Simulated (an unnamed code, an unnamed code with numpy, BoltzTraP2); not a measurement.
# GeBr2 (invented, CdI2 type): band edges, effective masses and transport, part 2 of 3

Aim: where do the bands of GeBr2 (invented, CdI2 type) have their extrema, how heavy are electrons and holes, and what Seebeck coefficient follows?

unnamed code; DFT LDA, scalar-relativistic, plane waves, PAW.

So far, gap on the ground-state mesh (eV): step 2 (a first look on a coarse mesh) 1.88; step 3 (rough relaxation) 1.88; step 4 (relaxing the structure) 1.85; step 5 (tighter thresholds) 1.85. The relaxed cell has a = 3.921, c = 6.112 Å (conventional setting).

### Step 6. Band mesh and path

A mesh of 18×18×10 points at fixed density shows where the extrema lie and feeds the interpolation.

Input file input.yaml:

```yaml
crystal:
  lattice:
    - [3.9212086955, 2.976e-07, 0.0]
    - [-1.9606046054, 3.3958661951, 0.0]
    - [0.0, 0.0, 6.111582158]
  atoms:
    - { symbol: Ge, position: [0.0, 0.0, 0.0] }
    - { symbol: Br, position: [0.3333333333, 0.6666666667, 0.2611577138] }
    - { symbol: Br, position: [0.6666666667, 0.3333333333, 0.7388422862] }
kpoints:
  mp_grid: { grid: [9, 9, 6] }
  band_path:
    path:
      - [[0.0, 0.0, 0.0], [0.5, 0.0, 0.0], [0.33333333, 0.33333333, 0.0], [0.0, 0.0, 0.0], [0.0, 0.0, 0.5], [0.5, 0.0, 0.5], [0.33333333, 0.33333333, 0.5], [0.0, 0.0, 0.5]]
      - [[0.5, 0.0, 0.5], [0.5, 0.0, 0.0]]
      - [[0.33333333, 0.33333333, 0.5], [0.33333333, 0.33333333, 0.0]]
    npoints: 8
hamiltonian:
  xc: lda
scf:
  occupations: { method: gaussian, width: 0.01 }
  n_extra_bands: 9
output:
  eigenvalues: true
  boltztrap: { nscf_kmesh: [18, 18, 10] }
checkpoint:
  read: start.run
  write: ck
  compress: false
  write_wavefunctions: false
  write_every: 100000
```

On the command line:

```
dft run input.yaml --threads 2 --pin off --max-ram 5120MiB --backend cpu --events-out ev --progress --plain --runs-dir out
```

Numbers of over 12 decimals in the logs are rounded to 6 here.

The log of the run:

```text
[...]
Crystal: 3 atoms, lattice volume = 81.381 Å³
Basis set: ecut = 420 eV, 1617 PW (Γ)
Bands: 23, of which v1, the nominal top of the filled ones, is band 14 counted from 1 (13 counted from 0)
Symmetry: 12 space group operations
[...]
k-points: 62 of 486
[...]
Stability of the state it starts from, as read at its close in the unpolarized treatment: not read negative (Ritz values of 1 − χ₀K, real part plus size of imaginary part, from 0.99 to 4.5, by its mixing steps under the symmetry group of the SCF that read it)
[...]
SCF iter   3: F=-9605.033413 eV  HF=-9605.033413 eV  |F-HF|=1.49e-9  |Δ(HF+E_count)|=   2.34e-9  Δρ=1.51e-6  dr2=6.40e-10  ethr=8.04e-12  ⟨swp⟩=1.0  Hψ=3452  notcnv=0
SCF 1 converged in 3 iterations: F = -9605.033413 eV  dr2 = 6.40e-10
[...]
NSCF: frozen V_eff on 75 k-points
[...]
SCF converged after 3 iterations
Free energy (F): -9605.033413 eV
[...]
Internal energy: -9605.033413 eV  (E = F + TS)
E sigma→0 (E₀):  -9605.033413 eV
Fermi energy:    5.305815 eV
[...]
--- Band table (eV; the first three rows and the last of 62) ---
  k-point 0: bands = [... 10 lower, 2.6600, 2.6600, 2.9397, 2.9846, 6.5779, 7.7629, 7.7629, 11.7245, ... 5 higher]
  k-point 1: bands = [... 10 lower, 2.5807, 2.7331, 2.7331, 3.6398, 6.5015, 7.7093, 7.7093, 11.8332, ... 5 higher]
  k-point 2: bands = [... 10 lower, 2.5349, 2.7999, 2.7999, 4.1646, 6.3316, 7.6059, 7.6059, 11.7328, ... 5 higher]
  k-point 61: bands = [... 10 lower, 0.4352, 2.7750, 2.7750, 4.3415, 7.7316, 7.7316, 8.7429, 12.3117, ... 5 higher]
```

Wall time 13 s (2 threads of Arm Neoverse V2, shared host); peak memory 0.5 GiB; 25 s of CPU time.

Electronic bands along the path, in eV, zero at the Fermi level of the run; v1 is the highest filled band, c1 the lowest empty one:

| point | v4 | v3 | v2 | v1 | c1 | c2 | c3 | c4 |
| --- | --- | --- | --- | --- | --- | --- | --- | --- |
| Γ | -2.65 | -2.65 | -2.37 | -2.32 | 1.27 | 2.46 | 2.46 | 6.42 |
| M | -4.04 | -3.38 | -2.52 | -1.57 | 1.78 | 2.90 | 4.03 | 4.37 |
| K | -4.44 | -3.54 | -3.54 | -1.73 | 3.53 | 3.53 | 3.89 | 6.22 |
| Γ | -2.65 | -2.65 | -2.37 | -2.32 | 1.27 | 2.46 | 2.46 | 6.42 |
| A | -2.79 | -2.48 | -2.48 | -0.93 | 0.93 | 2.25 | 2.25 | 6.33 |
| L | -3.66 | -3.04 | -2.93 | -1.97 | 2.23 | 2.89 | 3.39 | 5.21 |
| H | -4.87 | -2.53 | -2.53 | -0.96 | 2.43 | 2.43 | 3.44 | 7.01 |
| A | -2.79 | -2.48 | -2.48 | -0.93 | 0.93 | 2.25 | 2.25 | 6.33 |
| jump to L | -3.66 | -3.04 | -2.93 | -1.97 | 2.23 | 2.89 | 3.39 | 5.21 |
| M | -4.04 | -3.38 | -2.52 | -1.57 | 1.78 | 2.90 | 4.03 | 4.37 |
| jump to H | -4.87 | -2.53 | -2.53 | -0.96 | 2.43 | 2.43 | 3.44 | 7.01 |
| K | -4.44 | -3.54 | -3.54 | -1.73 | 3.53 | 3.53 | 3.89 | 6.22 |

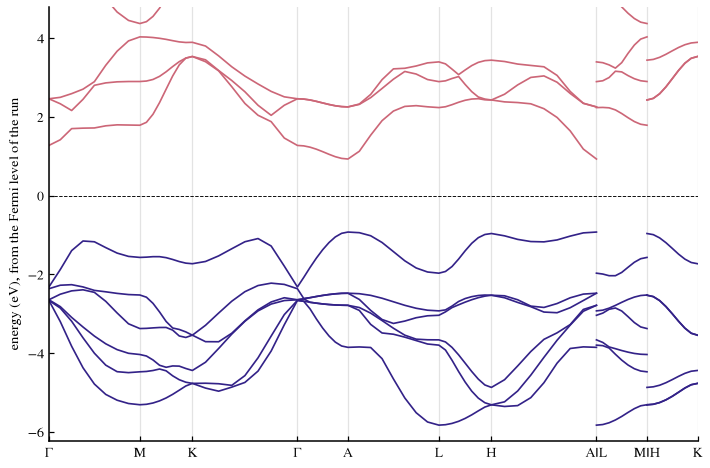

Electronic bands along the path; lines of filled and empty bands in two colours.

On this path the gap is direct, 1.85 eV, with the valence top at A and the conduction bottom at A.

### Step 7. Curvature at the band edges

The curvature is taken from levels at small steps around each extremum, in 13 directions and at two step lengths.

input.yaml, the sections that differ from step 6:

```yaml
kpoints:
  mp_grid: { grid: [9, 9, 6] }
output:
  eigenvalues: true
  eigenstates:
    kpoints:
      - [0.0, 0.0, -0.5]
      - [0.004992638, -0.002496319, -0.5]
      - [0.0, 0.004323751, -0.5]
      - [0.0, 0.0, -0.492218492]
      - [0.003530328, 0.001292189, -0.5]
      - [0.003530328, -0.004822518, -0.5]
      - [0.003530328, -0.001765164, -0.494497643]
      - [0.003530328, -0.001765164, -0.505502357]
      [... 204 more points cut here ...]
# crystal, hamiltonian, scf, checkpoint: as in step 6
```

The log of the run:

```text
[...]
Crystal: 3 atoms, lattice volume = 81.381 Å³
Basis set: ecut = 420 eV, 1617 PW (Γ)
Bands: 23, of which v1, the nominal top of the filled ones, is band 14 counted from 1 (13 counted from 0)
Symmetry: 12 space group operations
[...]
k-points: 62 of 486
[...]
SCF iter   3: F=-9605.033413 eV  HF=-9605.033413 eV  |F-HF|=1.49e-9  |Δ(HF+E_count)|=   2.34e-9  Δρ=1.51e-6  dr2=6.40e-10  ethr=8.04e-12  ⟨swp⟩=1.0  Hψ=3452  notcnv=0
SCF 1 converged in 3 iterations: F = -9605.033413 eV  dr2 = 6.40e-10
[...]
SCF converged after 3 iterations
Free energy (F): -9605.033413 eV
[...]
Internal energy: -9605.033413 eV  (E = F + TS)
E sigma→0 (E₀):  -9605.033413 eV
Fermi energy:    5.305815 eV
[...]
--- Band table (eV; the first three rows and the last of 62) ---
  k-point 0: bands = [... 10 lower, 2.6600, 2.6600, 2.9397, 2.9846, 6.5779, 7.7629, 7.7629, 11.7245, ... 5 higher]
  k-point 1: bands = [... 10 lower, 2.5807, 2.7331, 2.7331, 3.6398, 6.5015, 7.7093, 7.7093, 11.8332, ... 5 higher]
  k-point 2: bands = [... 10 lower, 2.5349, 2.7999, 2.7999, 4.1646, 6.3316, 7.6059, 7.6059, 11.7328, ... 5 higher]
  k-point 61: bands = [... 10 lower, 0.4352, 2.7750, 2.7750, 4.3415, 7.7316, 7.7316, 8.7429, 12.3117, ... 5 higher]
```

The job ended after 8.8 s (2 threads; peak memory 0.42 GiB).

This step gave:

```
gap                             : 1.855 eV
least direct gap at the extrema : 1.855 eV
```

Principal masses from central differences at 0.008 and 0.03 1/Å; none where several bands meet, where no mass tensor could be fitted or where the gap at the point is too small for a parabola. Band extrema:

| band | point | k1 | k2 | k3 | valleys in the zone | degeneracy | E - E_VBM (eV) | direct gap there (eV) | m1 (m_e) | m2 (m_e) | m3 (m_e) | DOS mass of one valley (m_e) | conductivity mass (m_e) | non-parabolicity (1/eV) |
| --- | --- | --- | --- | --- | --- | --- | --- | --- | --- | --- | --- | --- | --- | --- |
| conduction | A | 0 | 0 | -0.5 | 1 | 1 | 1.855 | 1.855 | 0.234 | 0.234 | 0.975 | 0.377 | 0.313 | - |
| conduction | M | 0 | -0.5 | 0 | 3 | 1 | 2.712 | 3.356 | - | - | - | - | - | - |
| valence | A | 0 | 0 | -0.5 | 1 | 1 | 0 | 1.855 | 0.491 | 4.23 | 4.23 | 2.06 | 1.19 | - |
| valence | H | 0.3333 | 0.3333 | -0.5 | 2 | 1 | -0.0369 | 3.39 | 0.542 | 0.796 | 0.796 | 0.7 | 0.688 | - |

Cartesian directions of the cell. Directional masses, by row:

| band | point | branch from the edge | offset from the edge (eV) | m along 100 (m_e) | m along 010 (m_e) | m along 001 (m_e) | m along 110 (m_e) | m along 101 (m_e) | m along 011 (m_e) | m along 111 (m_e) |
| --- | --- | --- | --- | --- | --- | --- | --- | --- | --- | --- |
| conduction | A | 1 | 0 | 0.234 | 0.234 | 0.977 | 0.234 | 0.377 | 0.377 | 0.313 |
| conduction | M | 1 | 0 | 0.225 | 7.67 | 0.627 | 0.436 | 0.33 | 2.32 | 0.563 |
| valence | A | 1 | 0 | 4.14 | 4.13 | 0.487 | 4.14 | 0.883 | 0.888 | 1.19 |
| valence | H | 1 | 0 | 0.794 | 0.794 | 0.541 | 0.794 | 0.646 | 0.647 | 0.688 |

The band alignment (eV, zero at the valence-band maximum):

|  | energy (eV) |
| --- | --- |
| conduction A | 1.85 |
| conduction M | 2.71 |
| valence A | 0.00 |
| valence H | -0.04 |

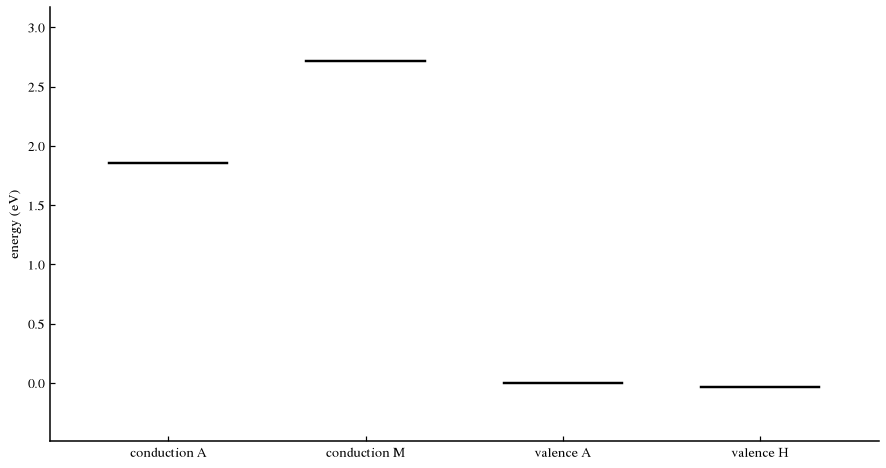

Band alignment.

The refined gap is 1.855 eV, within a few meV of the value on the ground-state mesh.

### Step 8. Transport from the interpolated bands

Boltzmann transport with one relaxation time: doping only moves the chemical potential, and τ drops out of the Seebeck and Hall coefficients.

This step: DFT LDA, scalar-relativistic, plane waves, PAW (unnamed code with numpy post-processing).

Numbers from this step:

```
hole density-of-states mass at 300 K     : 2.77 m_e, all valleys
electron density-of-states mass at 300 K : 0.398 m_e, all valleys; rough where light
gap used                                 : 1.855 eV
```

Rigid bands, constant relaxation time; rows that the mesh does not resolve are left out; y agrees with x. Transport, by row, the first 40 of 48 rows:

| T (K) | doping (cm^-3, + holes) | mu - E_VBM (eV) | S x (uV/K) | S z (uV/K) | sigma/tau x (1/(Ω m s)) | sigma/tau z (1/(Ω m s)) | kappa_e/tau x (W/(m K s)) | kappa_e/tau z (W/(m K s)) | S² sigma/tau x (W/(m K² s)) | S² sigma/tau z (W/(m K² s)) | R_H, B along z (cm³/C) | Lorenz number (1e-8 V²/K²) | conductivity mass (m_e) | minority/majority carriers | mean S with tau ~ 1/DOS (uV/K) |
| --- | --- | --- | --- | --- | --- | --- | --- | --- | --- | --- | --- | --- | --- | --- | --- |
| 300 | -1.00e21 | 2.415 | -19.4 | -52.1 | 5.99e19 | 4.79e18 | 4.48e14 | 4.86e13 | 2.26e10 | 1.30e10 | -0.00456 | 2.53 | 0.678 | 3.20e-42 | 12.3 |
| 300 | -3.00e20 | 2.169 | -39.1 | -13.9 | 2.43e19 | 3.14e18 | 1.76e14 | 2.11e13 | 3.72e10 | 6.05e8 | -0.0196 | 2.4 | 0.491 | 1.40e-37 | -4.6 |
| 300 | -1.00e20 | 2.027 | -62.6 | -49.8 | 9.54e18 | 1.72e18 | 6.65e13 | 1.13e13 | 3.74e10 | 4.28e9 | -0.0614 | 2.31 | 0.406 | 1.00e-34 | -26.5 |
| 300 | -3.00e19 | 1.932 | -117.1 | -108.1 | 3.15e18 | 6.42e17 | 2.00e13 | 3.84e12 | 4.32e10 | 7.51e9 | -0.207 | 2.11 | 0.366 | 1.40e-32 | -73.3 |
| 300 | -1.00e19 | 1.88 | -190.3 | -182 | 1.08e18 | 2.31e17 | 6.47e12 | 1.29e12 | 3.92e10 | 7.64e9 | -0.624 | 1.98 | 0.352 | 3.00e-31 | -140.1 |
| 300 | -3.00e18 | 1.84 | -284.8 | -276.7 | 3.29e17 | 7.14e16 | 1.90e12 | 3.83e11 | 2.67e10 | 5.46e9 | -2.09 | 1.91 | 0.347 | 4.80e-30 | -231 |
| 300 | -1.00e18 | 1.808 | -376.6 | -368.5 | 1.10e17 | 2.40e16 | 6.28e11 | 1.27e11 | 1.56e10 | 3.26e9 | -6.27 | 1.89 | 0.346 | 4.80e-29 | -321.5 |
| 300 | -1.00e17 | 1.748 | -573.6 | -565.6 | 1.10e16 | 2.41e15 | 6.26e10 | 1.27e10 | 3.63e9 | 7.72e8 | -62.7 | 1.88 | 0.345 | 5.10e-27 | -517.9 |
| 300 | 1.00e17 | 0.1824 | 906.4 | 846.5 | 2.20e15 | 3.37e15 | 1.32e10 | 1.97e10 | 1.81e9 | 2.41e9 | 57.5 | 1.97 | 1.09 | 5.10e-27 | 775.2 |
| 300 | 1.00e18 | 0.1228 | 708 | 648.2 | 2.20e16 | 3.37e16 | 1.32e11 | 1.97e11 | 1.11e10 | 1.42e10 | 5.75 | 1.97 | 1.09 | 5.10e-29 | 577.1 |
| 300 | 3.00e18 | 0.0943 | 613.3 | 553.8 | 6.62e16 | 1.01e17 | 3.96e11 | 5.89e11 | 2.49e10 | 3.10e10 | 1.91 | 1.97 | 1.09 | 5.60e-30 | 482.9 |
| 300 | 1.00e19 | 0.0628 | 509.6 | 451.1 | 2.22e17 | 3.35e17 | 1.32e12 | 1.95e12 | 5.76e10 | 6.82e10 | 0.572 | 1.97 | 1.09 | 5.00e-31 | 381 |
| 300 | 3.00e19 | 0.0334 | 415.2 | 359.1 | 6.74e17 | 9.96e17 | 3.99e12 | 5.76e12 | 1.16e11 | 1.28e11 | 0.189 | 1.95 | 1.08 | 5.30e-32 | 291.4 |
| 300 | 1.00e20 | -0.001 | 312.1 | 263.3 | 2.32e18 | 3.22e18 | 1.35e13 | 1.84e13 | 2.26e11 | 2.23e11 | 0.0551 | 1.92 | 1.07 | 4.20e-33 | 203.7 |
| 300 | 3.00e20 | -0.0375 | 219.4 | 183.3 | 7.39e18 | 9.10e18 | 4.26e13 | 5.09e13 | 3.56e11 | 3.06e11 | 0.0172 | 1.9 | 1.06 | 3.40e-34 | 141.3 |
| 300 | 1.00e21 | -0.0926 | 126.5 | 103.9 | 2.60e19 | 2.69e19 | 1.61e14 | 1.57e14 | 4.17e11 | 2.90e11 | 0.00428 | 2.02 | 1.07 | 1.20e-35 | 80.9 |
| 600 | -1.00e21 | 2.399 | -43.7 | -112.7 | 5.91e19 | 6.15e18 | 8.85e14 | 1.43e14 | 1.13e11 | 7.81e10 | -0.00445 | 2.56 | 0.68 | 3.30e-21 | 8 |
| 600 | -3.00e20 | 2.155 | -74.9 | -39.8 | 2.36e19 | 2.91e18 | 3.23e14 | 4.03e13 | 1.32e11 | 4.60e9 | -0.0195 | 2.28 | 0.506 | 1.20e-18 | -20.8 |
| 600 | -1.00e20 | 2.008 | -120.7 | -93.5 | 9.10e18 | 1.52e18 | 1.19e14 | 1.65e13 | 1.33e11 | 1.33e10 | -0.0612 | 2.15 | 0.429 | 6.40e-17 | -60.4 |
| 600 | -3.00e19 | 1.9 | -196.9 | -175.6 | 2.94e18 | 5.53e17 | 3.59e13 | 5.44e12 | 1.14e11 | 1.70e10 | -0.207 | 2 | 0.394 | 1.70e-15 | -134.5 |
| 600 | -1.00e19 | 1.828 | -281.9 | -262.4 | 1.01e18 | 1.96e17 | 1.19e13 | 1.85e12 | 8.00e10 | 1.35e10 | -0.623 | 1.93 | 0.383 | 2.10e-14 | -217.9 |
| 600 | -3.00e18 | 1.76 | -382 | -363 | 3.05e17 | 6.00e16 | 3.54e12 | 5.60e11 | 4.45e10 | 7.90e9 | -2.08 | 1.9 | 0.379 | 2.60e-13 | -317.2 |
| 600 | -1.00e18 | 1.702 | -475.6 | -456.8 | 1.02e17 | 2.01e16 | 1.18e12 | 1.87e11 | 2.30e10 | 4.20e9 | -6.24 | 1.9 | 0.378 | 2.40e-12 | -410.5 |
| 600 | -1.00e17 | 1.582 | -673.5 | -654.8 | 1.02e16 | 2.02e15 | 1.18e11 | 1.87e10 | 4.63e9 | 8.65e8 | -62.4 | 1.89 | 0.377 | 2.50e-10 | -608.3 |
| 600 | 1.00e17 | 0.4377 | 984.8 | 947.5 | 2.48e15 | 2.61e15 | 2.50e10 | 2.38e10 | 2.41e9 | 2.34e9 | 35 | 1.62 | 1.12 | 2.50e-10 | 905.3 |
| 600 | 1.00e18 | 0.3186 | 786.4 | 749.1 | 2.48e16 | 2.61e16 | 2.50e11 | 2.38e11 | 1.53e10 | 1.46e10 | 3.5 | 1.62 | 1.12 | 2.50e-12 | 706.9 |
| 600 | 3.00e18 | 0.2618 | 691.7 | 654.5 | 7.44e16 | 7.82e16 | 7.50e11 | 7.15e11 | 3.56e10 | 3.35e10 | 1.17 | 1.63 | 1.12 | 2.70e-13 | 612.3 |
| 600 | 1.00e19 | 0.1993 | 588 | 550.9 | 2.48e17 | 2.61e17 | 2.50e12 | 2.38e12 | 8.58e10 | 7.91e10 | 0.349 | 1.63 | 1.12 | 2.40e-14 | 508.9 |
| 600 | 3.00e19 | 0.142 | 493.4 | 456.6 | 7.45e17 | 7.79e17 | 7.51e12 | 7.13e12 | 1.81e11 | 1.62e11 | 0.116 | 1.63 | 1.12 | 2.70e-15 | 415.3 |
| 600 | 1.00e20 | 0.0779 | 390 | 354.2 | 2.49e18 | 2.57e18 | 2.52e13 | 2.36e13 | 3.79e11 | 3.23e11 | 0.0341 | 1.63 | 1.12 | 2.30e-16 | 314.9 |
| 600 | 3.00e20 | 0.016 | 296.3 | 263 | 7.53e18 | 7.52e18 | 7.64e13 | 6.95e13 | 6.61e11 | 5.20e11 | 0.0108 | 1.64 | 1.12 | 2.40e-17 | 228.3 |
| 600 | 1.00e21 | -0.0631 | 196.9 | 168.6 | 2.53e19 | 2.32e19 | 2.61e14 | 2.22e14 | 9.81e11 | 6.59e11 | 0.0026 | 1.68 | 1.15 | 1.50e-18 | 143.4 |
| 900 | -1.00e21 | 2.377 | -68.5 | -154.5 | 5.74e19 | 7.59e18 | 1.26e15 | 2.56e14 | 2.69e11 | 1.81e11 | -0.00436 | 2.52 | 0.691 | 4.90e-14 | 0.5 |
| 900 | -3.00e20 | 2.133 | -109 | -91.8 | 2.25e19 | 2.78e18 | 4.48e14 | 8.06e13 | 2.67e11 | 2.34e10 | -0.0193 | 2.27 | 0.531 | 3.80e-12 | -39.5 |
| 900 | -1.00e20 | 1.976 | -169 | -139 | 8.52e18 | 1.31e18 | 1.62e14 | 2.51e13 | 2.43e11 | 2.53e10 | -0.0609 | 2.11 | 0.461 | 8.80e-11 | -95.1 |
| 900 | -3.00e19 | 1.849 | -255.2 | -226.2 | 2.72e18 | 4.60e17 | 4.94e13 | 7.46e12 | 1.77e11 | 2.35e10 | -0.206 | 2 | 0.43 | 1.50e-9 | -180.7 |
| 900 | -1.00e19 | 1.752 | -344.1 | -315.8 | 9.24e17 | 1.61e17 | 1.65e13 | 2.48e12 | 1.09e11 | 1.60e10 | -0.62 | 1.97 | 0.421 | 1.60e-8 | -269.2 |
| 900 | -3.00e18 | 1.655 | -445.7 | -417.7 | 2.79e17 | 4.91e16 | 4.96e12 | 7.45e11 | 5.54e10 | 8.57e9 | -2.07 | 1.95 | 0.418 | 1.80e-7 | -370.6 |
| 900 | -1.00e18 | 1.569 | -539.7 | -511.8 | 9.32e16 | 1.65e16 | 1.65e12 | 2.48e11 | 2.72e10 | 4.31e9 | -6.22 | 1.95 | 0.417 | 1.70e-6 | -464.6 |
| 900 | -1.00e17 | 1.39 | -737.7 | -709.4 | 9.33e15 | 1.65e15 | 1.68e11 | 2.68e10 | 5.08e9 | 8.31e8 | -62.1 | 1.98 | 0.416 | 1.70e-4 | -662.7 |

Mean of the diagonal. The Seebeck coefficient by p-type doping:

| p-type doping (cm^-3) | 300 K (μV/K) | 600 K (μV/K) | 900 K (μV/K) |
| --- | --- | --- | --- |
| 1.0e17 | 886 | 972 | 1012 |
| 1.0e18 | 688 | 774 | 815 |
| 3.0e18 | 594 | 679 | 720 |
| 1.0e19 | 490 | 576 | 617 |
| 3.0e19 | 396 | 481 | 522 |
| 1.0e20 | 296 | 378 | 419 |
| 3.0e20 | 207 | 285 | 324 |
| 1.0e21 | 119 | 188 | 223 |

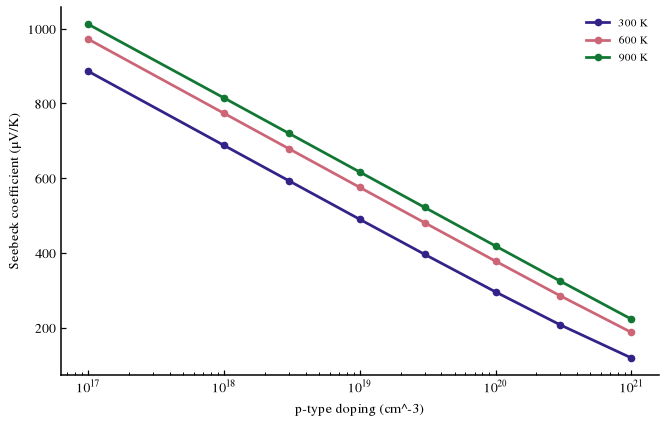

Seebeck coefficient, plotted against p-type doping.

The density of states has structure finer than the step of the table below, so its rows give means over 0.25 eV, whole bins alone (the curve runs from -1.5 to 3.34 eV). Peaks (eV: height): -0.620: 3.41, -0.240: 3.64, 3.280: 3.96.

The density of states by energy, zero at the valence-band maximum; means over each step:

| energy (eV) | density of states (states/eV/cell) |
| --- | --- |
| -1.25 | 0.262 |
| -1.00 | 0.534 |
| -0.75 | 1.46 |
| -0.50 | 2.66 |
| -0.25 | 2.81 |
| 0.00 | 0.486 |
| 0.25 | 0 |
| 0.50 | 0 |
| 0.75 | 0 |
| 1.00 | 0 |
| 1.25 | 0 |
| 1.50 | 0 |
| 1.75 | 0.00122 |
| 2.00 | 0.0684 |
| 2.25 | 0.206 |
| 2.50 | 0.519 |
| 2.75 | 1.17 |
| 3.00 | 1.83 |

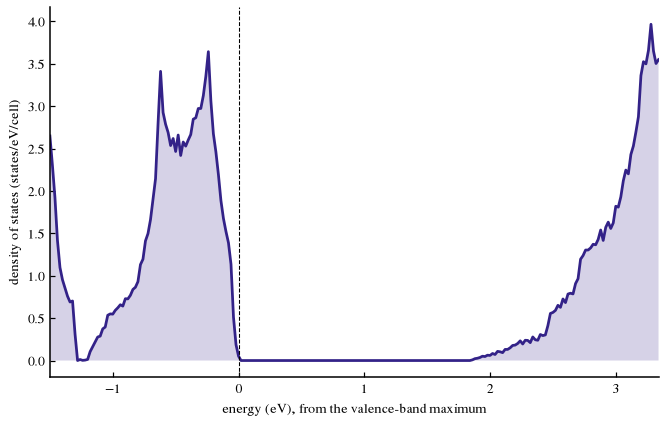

Density of states against energy.

Settings: bands on 18×18×10 points, 1864 star functions (5 a point), sums on 96×96×55; no shift of the gap.

The thermal density-of-states mass of electrons, 0.40 mₑ, agrees with 0.38 mₑ from the curvature and the valley count.

(Part 2 of 3 ends here.)

[Launcher and loader lines and one remark on files are left out of these logs.]

[Logs are printed without paths, hosts, clocks, repeated set-up lines and the standing remarks that a program may print on its own settings, such as how far it seeks lower states.]

[Hosts, paths, dates, database ids (printed as entryN), source tags and the programs' standing remarks are cut or masked in the printed files.]
